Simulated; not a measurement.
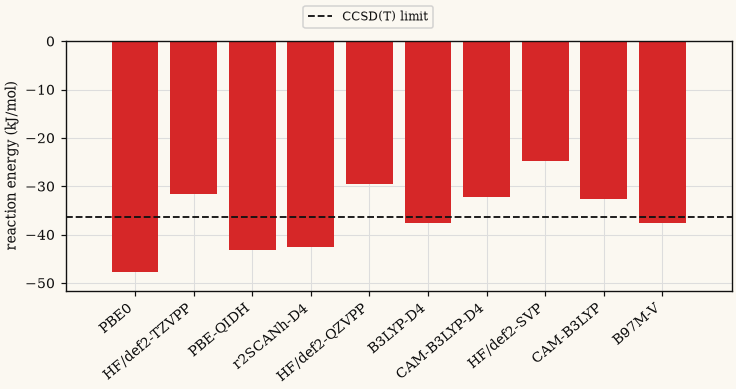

Electronic reaction energy of CH₆AlInOS (C[S][AlH][O][InH2]) + CH₄S (CS) → CH₅InS (C[S][InH2]) + CH₅AlOS (C[S][AlH][OH]) (SMILES in brackets) at several levels (functionals in def2-TZVPP unless a basis is named), isolated molecules at PBE0-D4 triple-zeta geometries, minima by their frequencies, no zero-point or thermal terms. The line is frozen-core CCSD(T) at the basis limit (MP2 extrapolated from triple and quadruple zeta, plus CCSD(T) less MP2 in a smaller set). PBE-QIDH holds a correlation term that converges slowly with the basis, so part of the distance to the limit is basis error. No dispersion term is added to PBE0, PBE-QIDH and CAM-B3LYP. The distance of HF/def2-SVP to the limit includes basis error. Core potentials past Kr.

**What do zero-point energy and temperature add?**

Zero-point change 6.5 kJ/mol; at 298.15 K and 1 bar the CCSD(T) limit plus thermal terms gives an enthalpy of reaction of −31.2 and a free energy of −25.6 kJ/mol (harmonic PBE0-D4 modes, ideal gas).

**Give the values.**

```
        level  kJ/mol  less CCSD(T) limit
         PBE0   −47.8               −11.5
HF/def2-TZVPP   −31.7                 4.6
     PBE-QIDH   −43.3                −7.0
   r2SCANh-D4   −42.7                −6.4
HF/def2-QZVPP   −29.6                 6.7
     B3LYP-D4   −37.7                −1.4
 CAM-B3LYP-D4   −32.2                 4.0
  HF/def2-SVP   −24.8                11.4
    CAM-B3LYP   −32.6                 3.7
       B97M-V   −37.5                −1.3
CCSD(T) limit   −36.3                 0.0
```

Note: outer-core shells are correlated without core-valence functions, which makes the correlated values less sure; spin-orbit coupling is left out, and with In it can shift these values; one conformer of each flexible molecule.
